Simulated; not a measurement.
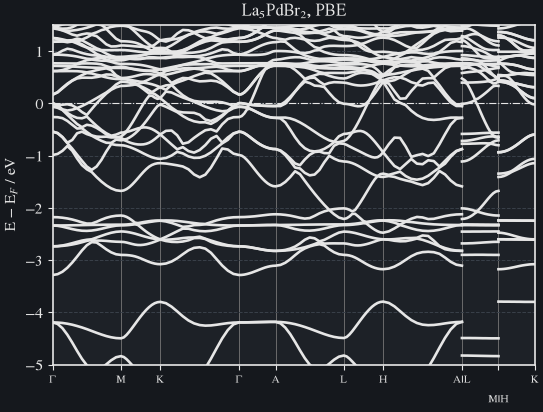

Band structure. Energies are counted from the Fermi level.

> Which Bravais lattice do the labels of the path belong to?

A hexagonal (primitive) lattice: the path Γ–M–K–Γ–A–L–H–A|L–M|H–K runs through the special points of its Brillouin zone.

Calculation on La₅PdBr₂, space group P6/mmm, 8 atoms in the cell.

Method: DFT PBE, scalar-relativistic, plane waves, PAW, no spin polarisation, 12×12×4 k mesh.

> Does this material conduct, going by its bands?

A metal: bands cross the Fermi level along this path.

> Are there flat bands near the Fermi level?

5 bands within 1.5 eV of the Fermi level are narrower than 0.3 eV along the path; they lie between 0.5 and 1.0 eV and signal localised states.

The structure is an invented one, so it need not be a known or stable phase.

Time and hardware: the PBE single point behind this (8 atoms in its input) needed 7 min of wall time on one thread of Arm Neoverse N1, with a peak memory of 1.3 GiB. The host was shared, so the time is rough. The program was a development build.
